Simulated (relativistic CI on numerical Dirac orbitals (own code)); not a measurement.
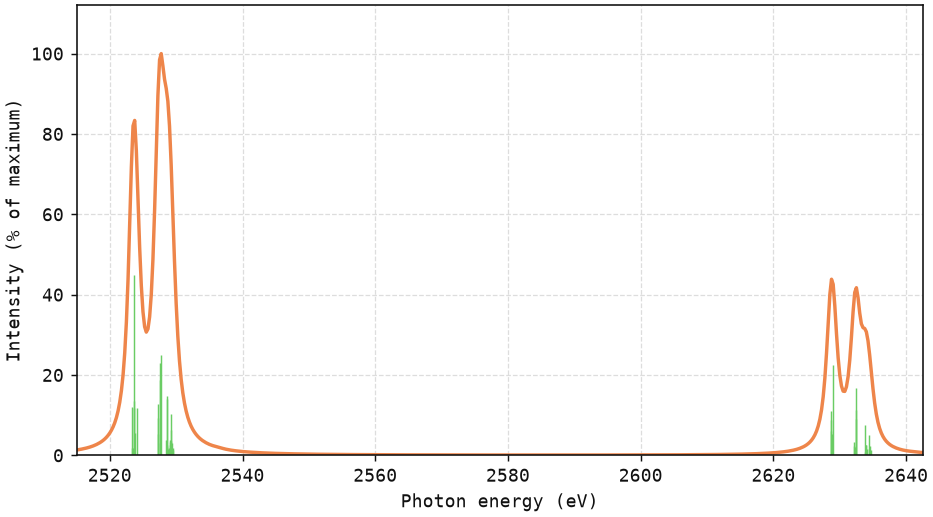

L₂,₃ X-ray absorption of Mo³⁺, [Kr] 4d³, in a field of Oh symmetry with 10Dq = 43,600 cm⁻¹. Sticks are the strongest transitions, on a scale of their own. Multiplet model: relativistic Dirac–Coulomb–Breit theory, one configuration a step, Slater integrals scaled by 0.7, 300 K, Voigt broadening (Lorentzian 1.6 eV, Gaussian 0.5 eV full widths), computed with a radial Dirac CI code.

Q: Give the peaks, the centroid and the ground-state spin.

A: The main maxima lie at 2523.7 eV (83), 2527.7 eV (100), 2628.8 eV (44) and 2632.5 eV (42), heights in % of the largest; the centroid is at 2559.0 eV. The lower edge holds 0.69 of the intensity (branching ratio, edges parted at 2583 eV), and the core spin-orbit splitting of the orbitals is 109 eV. The ground state has S = 1.50.

Limits of the model: free-ion energies, so absolute edge positions are off by a few eV from solids.
